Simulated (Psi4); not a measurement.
Single-point calculation of ZrNH₂F₃

The run: single-point calculation of ZrNH₂F₃, SMILES [NH2][Zr]([F])([F])[F]. Method and program: MP2/def2-QZVPP, RHF, core potentials def2 (Psi4 1.11).

The geometry was optimised with PBE0/def2-TZVP.

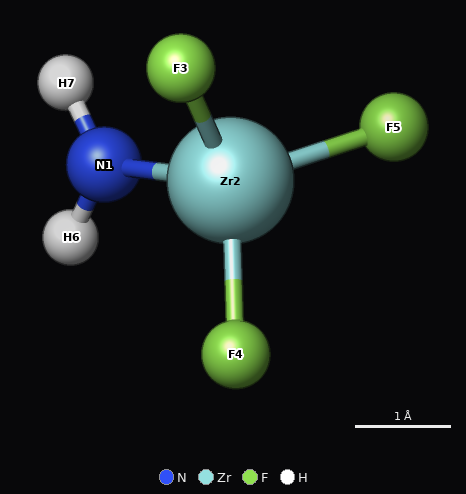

Figure 1. The input geometry (ball-and-stick view, seen at a tilt; atoms are numbered from 1 in the order of the input). Sticks mark near contacts. Bond lengths as drawn: F–Zr 1.90 to 1.91 Å, H–N 1.01 Å and N–Zr 2.02 Å.

Input file (f3h2nzr.inp)
```
memory 5500 mb

molecule geom {
  0 1
  N
  Zr 1 2.015501
  F 2 1.904509 1 108.34648
  F 2 1.902859 3 113.90246 1 -119.81556
  F 2 1.908503 4 110.14673 1 -119.29451
  H 1 1.011439 2 125.37391 4 -16.90041
  H 1 1.011406 6 108.76496 2 178.53839
  symmetry c1
}

set {
  scf_type df
  num_frozen_docc 4
}

e_tot, wfn = energy('mp2/def2-QZVPP', return_wfn=True)
```

Run on 2 threads of Intel Xeon (Sapphire Rapids), 192 GiB of memory available, shared host.

Run as:
```bash
psi4 -i f3h2nzr.inp -o f3h2nzr.out -n 2
```

What the program printed
```
Psi4 1.11 release

   => Loading Basis Set <=

    Name: DEF2-QZVPP
    Role: ORBITAL
    Keyword: BASIS

    !!!  WARNING: ECP capability is in beta. Please check occupations closely.  !!!

         ---------------------------------------------------------
                                   SCF
                              RHF Reference
                        2 Threads,   5245 MiB Core
         ---------------------------------------------------------

  ==> Geometry <==

    Molecular point group: c1
    Full point group: C1

    Geometry (in Angstrom), charge = 0, multiplicity = 1:

       Center              X                  Y                   Z               Mass
    ------------   -----------------  -----------------  -----------------  -----------------
         N            0.011680974232    -0.000466655427    -2.021490494852    14.003074004430
         ZR           0.011680974232    -0.000466655427    -0.005989494852    89.904697700000
         F            0.011680974232    -1.808170311354     0.593478622256    18.998403162730
         F            1.521065807565     1.003608123209     0.572338818211    18.998403162730
         F           -1.597048254763     0.806126717134     0.629448228396    18.998403162730
         H            0.535898859199     0.636209582587    -2.607022584279     1.007825032230
         H           -0.528078748182    -0.617589710584    -2.613741010842     1.007825032230

  Running in c1 symmetry.

  Rotational constants: A =      0.09375  B =      0.09040  C =      0.08813 [cm^-1]
  Rotational constants: A =   2810.51850  B =   2710.06622  C =   2642.05025 [MHz]
  Nuclear repulsion =  204.517788609584585

  Charge       = 0
  Multiplicity = 1
  Electrons    = 48
  Nalpha       = 24
  Nbeta        = 24

  ==> Algorithm <==

  SCF Algorithm Type is DF.
  DIIS enabled.
  MOM disabled.
  Fractional occupation disabled.
  Guess Type is SAD.
  Energy threshold   = 1.00e-08
  Density threshold  = 1.00e-08
  Integral threshold = 1.00e-12

  ==> Primary Basis <==

  Basis Set: DEF2-QZVPP
    Blend: DEF2-QZVPP
    Number of shells: 109
    Number of basis functions: 369
    Number of Cartesian functions: 464
    Spherical Harmonics?: true
    Max angular momentum: 4

  Core potential: DEF2-QZVPP
    Number of shells: 4
    Number of ECP primitives: 14
    Number of ECP core electrons: 28
    Max angular momentum: 3

   => Loading Basis Set <=

    Name: (DEF2-QZVPP AUX)
    Role: JKFIT
    Keyword: DF_BASIS_SCF

  ==> Integral Setup <==

  DFHelper Memory: AOs need 0.561 GiB; user supplied 3.842 GiB.
  SCF_SUBTYPE=INCORE selected. In-core MEM_DF algorithm will be used.
  Using in-core AOs.

  ==> MemDFJK: Density-Fitted J/K Matrices <==

    J tasked:                   Yes
    K tasked:                   Yes
    wK tasked:                   No
    Memory [MiB]:              3933
    Algorithm:                 Core
    Schwarz Cutoff:           1E-12
    Mask sparsity (%):      14.9558
    Fitting Condition:        1E-10

   => Auxiliary Basis Set <=

  Basis Set: (DEF2-QZVPP AUX)
    Blend: DEF2-UNIVERSAL-JKFIT
    Number of shells: 161
    Number of basis functions: 599
    Number of Cartesian functions: 796
    Spherical Harmonics?: true
    Max angular momentum: 6

  Minimum eigenvalue in the overlap matrix is 2.0493892462E-04.
  Reciprocal condition number of the overlap matrix is 2.5663799697E-05.
    Using symmetric orthogonalization.

  ==> Pre-Iterations <==

  SCF Guess: Superposition of Atomic Densities via on-the-fly atomic UHF (no occupation information).

   -------------------------
    Irrep   Nso     Nmo
   -------------------------
     A        369     369
   -------------------------
    Total     369     369
   -------------------------

  ==> Iterations <==

                           Total Energy        Delta E     RMS |[F,P]|

   @DF-RHF iter SAD:  -398.85445660361040   -3.98854e+02   0.00000e+00
   @DF-RHF iter   1:  -400.60337884595492   -1.74892e+00   2.58276e-03 DIIS/ADIIS
   @DF-RHF iter   2:  -400.78071764884675   -1.77339e-01   2.04080e-03 DIIS/ADIIS
   @DF-RHF iter   3:  -400.94714493476124   -1.66427e-01   1.59096e-04 DIIS/ADIIS
   @DF-RHF iter   4:  -400.95064172930711   -3.49679e-03   6.36733e-05 DIIS
   @DF-RHF iter   5:  -400.95121936487067   -5.77636e-04   2.76593e-05 DIIS
   @DF-RHF iter   6:  -400.95131390150044   -9.45366e-05   9.06109e-06 DIIS
   @DF-RHF iter   7:  -400.95133131393254   -1.74124e-05   2.57215e-06 DIIS
   @DF-RHF iter   8:  -400.95133292869275   -1.61476e-06   5.46684e-07 DIIS
   @DF-RHF iter   9:  -400.95133299577958   -6.70868e-08   1.62466e-07 DIIS
   @DF-RHF iter  10:  -400.95133299993734   -4.15776e-09   7.25636e-08 DIIS
   @DF-RHF iter  11:  -400.95133300047132   -5.33987e-10   2.12801e-08 DIIS
   @DF-RHF iter  12:  -400.95133300052879   -5.74687e-11   5.48077e-09 DIIS
  Energy and wave function converged.

  ==> Post-Iterations <==

    Orbital Energies [Eh]
    ---------------------

    Doubly Occupied:

       1A    -26.273421     2A    -26.269215     3A    -26.263452
       4A    -15.550469     5A     -2.623703     6A     -1.676621
       7A     -1.668094     8A     -1.627233     9A     -1.518276
      10A     -1.466768    11A     -1.465149    12A     -1.119617
      13A     -0.674370    14A     -0.671528    15A     -0.665931
      16A     -0.660017    17A     -0.646658    18A     -0.643317
      19A     -0.636508    20A     -0.627632    21A     -0.623419
      22A     -0.621031    23A     -0.559484    24A     -0.428572

    Virtual:

      25A      0.037835    26A      0.048374    27A      0.050809
      28A      0.053459    29A      0.110253    30A      0.118658
      31A      0.128964    32A      0.129964    33A      0.139296
      34A      0.143016    35A      0.163498    36A      0.168760
      37A      0.185394    38A      0.188737    39A      0.196621
      40A      0.203518    41A      0.211877    42A      0.244798
      43A      0.246875    44A      0.248368    45A      0.351274
      46A      0.382766    47A      0.441181    48A      0.450638
      49A      0.458635    50A      0.475766    51A      0.497794
      52A      0.510352    53A      0.522894    54A      0.523855
      55A      0.543173    56A      0.552771    57A      0.566648
      58A      0.569239    59A      0.578008    60A      0.586665
      61A      0.592614    62A      0.595974    63A      0.598541
      64A      0.625165    65A      0.632286    66A      0.640982
      67A      0.670037    68A      0.692621    69A      0.693931
      70A      0.707973    71A      0.718686    72A      0.740500
      73A      0.761208    74A      0.841905    75A      0.849268
      76A      0.899026    77A      0.923605    78A      0.944364
      79A      0.978892    80A      0.999332    81A      1.021846
      82A      1.065978    83A      1.069650    84A      1.102713
      85A      1.124855    86A      1.139380    87A      1.153095
      88A      1.162401    89A      1.210566    90A      1.221246
      91A      1.233076    92A      1.271666    93A      1.284745
      94A      1.293831    95A      1.318247    96A      1.329637
      97A      1.337853    98A      1.355284    99A      1.356553
     100A      1.366564   101A      1.378861   102A      1.397261
     103A      1.422667   104A      1.438691   105A      1.555944
     106A      1.615848   107A      1.631989   108A      1.637644
     109A      1.762168   110A      1.766621   111A      1.794305
     112A      1.809028   113A      1.831379   114A      1.861621
     115A      1.880525   116A      1.907114   117A      1.930702
     118A      1.951703   119A      1.986878   120A      1.998336
     121A      2.011133   122A      2.029862   123A      2.031966
     124A      2.045947   125A      2.048579   126A      2.054838
     127A      2.074446   128A      2.087328   129A      2.093472
     130A      2.164638   131A      2.220733   132A      2.233863
     133A      2.259739   134A      2.269760   135A      2.292731
     136A      2.335979   137A      2.352780   138A      2.400714
     139A      2.418731   140A      2.447458   141A      2.503228
     142A      2.515592   143A      2.537612   144A      2.571706
     145A      2.632344   146A      2.640652   147A      2.666586
     148A      2.679825   149A      2.709361   150A      2.732199
     151A      2.767438   152A      2.784295   153A      2.791454
     154A      2.844667   155A      2.858382   156A      2.888936
     157A      2.917572   158A      2.953650   159A      2.966814
     160A      3.082897   161A      3.096810   162A      3.172347
     163A      3.198870   164A      3.226616   165A      3.271885
     166A      3.291484   167A      3.322264   168A      3.358416
     169A      3.434479   170A      3.475065   171A      3.537230
     172A      3.553612   173A      3.683188   174A      3.708502
     175A      3.795213   176A      3.839903   177A      3.906388
     178A      3.940714   179A      4.017708   180A      4.053453
     181A      4.134035   182A      4.280970   183A      4.352037
     184A      4.477064   185A      4.482313   186A      4.537813
     187A      4.567378   188A      4.569360   189A      4.570983
     190A      4.576607   191A      4.586079   192A      4.602732
     193A      4.608853   194A      4.619799   195A      4.634452
     196A      4.656295   197A      4.664576   198A      4.681178
     199A      4.757622   200A      4.860553   201A      4.876588
     202A      4.892374   203A      4.969731   204A      4.988738
     205A      5.031425   206A      5.034290   207A      5.108017
     208A      5.138726   209A      5.174736   210A      5.338138
     211A      5.391943   212A      5.541206   213A      5.554151
     214A      5.566950   215A      5.595097   216A      5.608397
     217A      5.692223   218A      5.714730   219A      5.882257
     220A      5.891797   221A      5.907409   222A      6.008279
     223A      6.049769   224A      6.090243   225A      6.097803
     226A      6.120776   227A      6.140867   228A      6.150148
     229A      6.204404   230A      6.213796   231A      6.252154
     232A      6.385823   233A      6.676389   234A      6.803018
     235A      6.932336   236A      6.940425   237A      6.950664
     238A      6.962591   239A      7.002269   240A      7.055582
     241A      7.080985   242A      7.113769   243A      7.199052
     244A      7.243742   245A      7.346124   246A      7.420728
     247A      7.464014   248A      7.627867   249A      7.659950
     250A      7.705569   251A      7.721503   252A      7.744361
     253A      7.751350   254A      7.774110   255A      7.842017
     256A      8.170633   257A      8.174259   258A      8.183877
     259A      8.185134   260A      8.264950   261A      8.432082
     262A      8.455708   263A      8.542073   264A      8.558803
     265A      8.572840   266A      8.687402   267A      8.740056
     268A      8.771822   269A      8.974015   270A      9.116708
     271A      9.196194   272A      9.317197   273A      9.456581
     274A      9.474531   275A      9.506594   276A      9.574367
     277A      9.794232   278A      9.871634   279A      9.900106
     280A     10.048755   281A     10.088623   282A     10.222518
     283A     10.404730   284A     10.588463   285A     10.739777
     286A     11.705120   287A     11.783642   288A     11.997732
     289A     11.998462   290A     11.999188   291A     12.000525
     292A     12.000981   293A     12.004720   294A     12.005052
     295A     12.005327   296A     12.009805   297A     12.010228
     298A     12.010679   299A     12.011440   300A     12.011977
     301A     12.013035   302A     12.014901   303A     12.015123
     304A     12.020778   305A     12.020803   306A     12.025271
     307A     12.028563   308A     12.034593   309A     12.040013
     310A     12.043181   311A     12.052321   312A     12.068969
     313A     12.107678   314A     12.116943   315A     12.125817
     316A     12.172574   317A     12.173357   318A     12.416081
     319A     14.974709   320A     15.286794   321A     15.299228
     322A     15.299858   323A     15.305920   324A     15.309432
     325A     15.321179   326A     15.323862   327A     15.327512
     328A     15.332266   329A     15.339214   330A     15.356216
     331A     15.364239   332A     15.430840   333A     15.444027
     334A     15.456761   335A     15.497736   336A     15.523780
     337A     15.530496   338A     15.577635   339A     15.579677
     340A     15.605658   341A     15.630512   342A     15.887622
     343A     15.907802   344A     16.030820   345A     16.622115
     346A     16.627638   347A     16.634310   348A     16.657138
     349A     16.716422   350A     16.730228   351A     16.852321
     352A     16.855698   353A     16.870204   354A     16.955006
     355A     16.966620   356A     17.014206   357A     17.136762
     358A     17.277809   359A     17.279656   360A     22.803292
     361A     39.127031   362A     55.416099   363A     55.423447
     364A     55.561769   365A     75.093566   366A    200.215290
     367A    288.598439   368A    288.610080   369A    288.780166

    Final Occupation by Irrep:
              A
    DOCC [    24 ]
    NA   [    24 ]
    NB   [    24 ]

  @DF-RHF Final Energy:  -400.95133300052879

   => Energetics <=

    Nuclear Repulsion Energy =            204.5177886095845849
    One-Electron Energy =                -980.9772756026441130
    Two-Electron Energy =                 375.5081539925307084
    Total Energy =                       -400.9513330005287912

Computation Completed

Properties will be evaluated at   0.000000,   0.000000,   0.000000 [a0]

Properties computed using the SCF density matrix

 Multipole Moments:

 ------------------------------------------------------------------------------------
     Multipole            Electronic (a.u.)      Nuclear  (a.u.)        Total (a.u.)
 ------------------------------------------------------------------------------------

 L = 1.  Multiply by 2.5417464519 to convert [e a0] to [Debye]
 Dipole X            :          0.7698996           -0.6594287            0.1104709
 Dipole Y            :         -0.0407650            0.0450401            0.0042750
 Dipole Z            :          5.2514101           -6.2090353           -0.9576252
 Magnitude           :                                                    0.9639855

 ------------------------------------------------------------------------------------

	total time  =          7 seconds =       0.12 minutes

  //>>>>>>>>>>>>>>>>>>>>>>>>>>>>>>>>>>>//
  //               DFMP2               //
  //<<<<<<<<<<<<<<<<<<<<<<<<<<<<<<<<<<<//

   => Loading Basis Set <=

    Name: (DEF2-QZVPP AUX)
    Role: RIFIT
    Keyword: DF_BASIS_MP2

	 --------------------------------------------------------
	                          DF-MP2
	      2nd-Order Density-Fitted Moller-Plesset Theory
	              RMP2 Wavefunction,   2 Threads

	 --------------------------------------------------------

   => Auxiliary Basis Set <=

  Basis Set: (DEF2-QZVPP AUX)
    Blend: DEF2-QZVPP-RI
    Number of shells: 210
    Number of basis functions: 928
    Number of Cartesian functions: 1297
    Spherical Harmonics?: true
    Max angular momentum: 6

	 --------------------------------------------------------
	                 NBF =   369, NAUX =   928
	 --------------------------------------------------------
	   CLASS    FOCC     OCC    AOCC    AVIR     VIR    FVIR
	   PAIRS       4      24      20     345     345       0
	 --------------------------------------------------------

	-----------------------------------------------------------
	 ==================> DF-MP2 Energies <====================
	-----------------------------------------------------------
	 Reference Energy          =    -400.9513330005287912 [Eh]
	 Singles Energy            =      -0.0000000000000000 [Eh]
	 Same-Spin Energy          =      -0.3813209220480646 [Eh]
	 Opposite-Spin Energy      =      -1.0764673988638387 [Eh]
	 Correlation Energy        =      -1.4577883209119034 [Eh]
	 Total Energy              =    -402.4091213214406935 [Eh]
	-----------------------------------------------------------
	 ================> DF-SCS-MP2 Energies <==================
	-----------------------------------------------------------
	 SCS Same-Spin Scale       =       0.3333333333333333 [-]
	 SCS Opposite-Spin Scale   =       1.2000000000000000 [-]
	 SCS Same-Spin Energy      =      -0.1271069740160215 [Eh]
	 SCS Opposite-Spin Energy  =      -1.2917608786366064 [Eh]
	 SCS Correlation Energy    =      -1.4188678526526279 [Eh]
	 SCS Total Energy          =    -402.3702008531814158 [Eh]
	-----------------------------------------------------------

	total time  =          4 seconds =       0.07 minutes

    Psi4 run time: 0:00:11.26
```

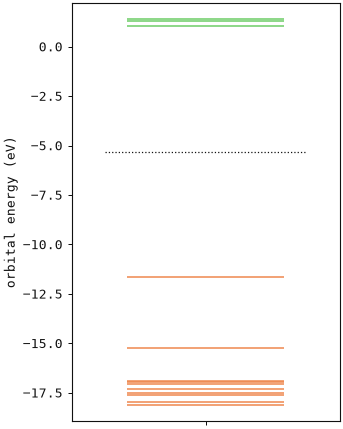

Figure 2. Orbital energies near the frontier (SCF reference); the dotted line parts filled from empty levels, and levels within 0.02 eV of each other stand side by side. Highest filled −11.66 eV, lowest empty 1.03 eV, 12.69 eV apart.

Summary

| quantity | value |
| --- | --- |
| outcome | converged |
| total energy | −402.409121 hartree |
| SCF energy | −400.951333 hartree |
| MP2 energy | −402.409121 hartree |
| correlation energy | −1.457788 hartree |
| basis functions | 369 |
| HOMO of the SCF reference | −11.66 eV |
| LUMO of the SCF reference | 1.03 eV |
| wall time | 13 s (CPU time 26 s) |
| peak memory | 1.3 GiB |
